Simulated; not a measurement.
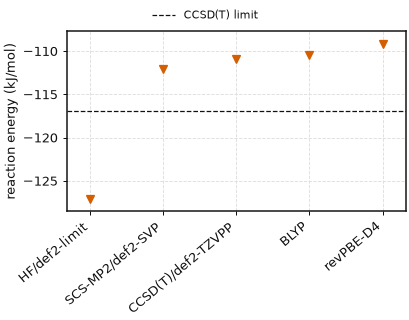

Electronic reaction energy of CH₈O₂Si₂ (OC[SiH2][SiH2]O) + HBr (Br) → Si₂H₅OBr (O[SiH2][SiH2]Br) + CH₄O (CO) (SMILES in brackets) at several levels (functionals in def2-TZVPP unless a basis is named), isolated molecules at PBE0-D4 triple-zeta geometries, minima by their frequencies, no zero-point or thermal terms. The line is frozen-core CCSD(T) at the basis limit (MP2 extrapolated from triple and quadruple zeta, plus CCSD(T) less MP2 in a smaller set). No dispersion term is added to BLYP. The distance of SCS-MP2/def2-SVP and CCSD(T)/def2-TZVPP to the limit includes basis error. The limit lies 6.1 kJ/mol from CCSD(T)/def2-TZVPP, so the line itself is uncertain by a part of that.

> What do zero-point energy and temperature add?

Zero-point change 13.1 kJ/mol; at 298.15 K and 1 bar the CCSD(T) limit plus thermal terms gives an enthalpy of reaction of −106.2 and a free energy of −110.2 kJ/mol (harmonic PBE0-D4 modes, ideal gas).

> Which level comes closest to the line (CCSD(T) limit), and which misses most?

Closest SCS-MP2/def2-SVP (−112.0 kJ/mol), against −117.0 kJ/mol; farthest HF/def2-limit (−127.1 kJ/mol).

Caveats: no scalar relativity up to krypton; outer-core shells are correlated without core-valence functions, which makes the correlated values less sure; one conformer of each flexible molecule.
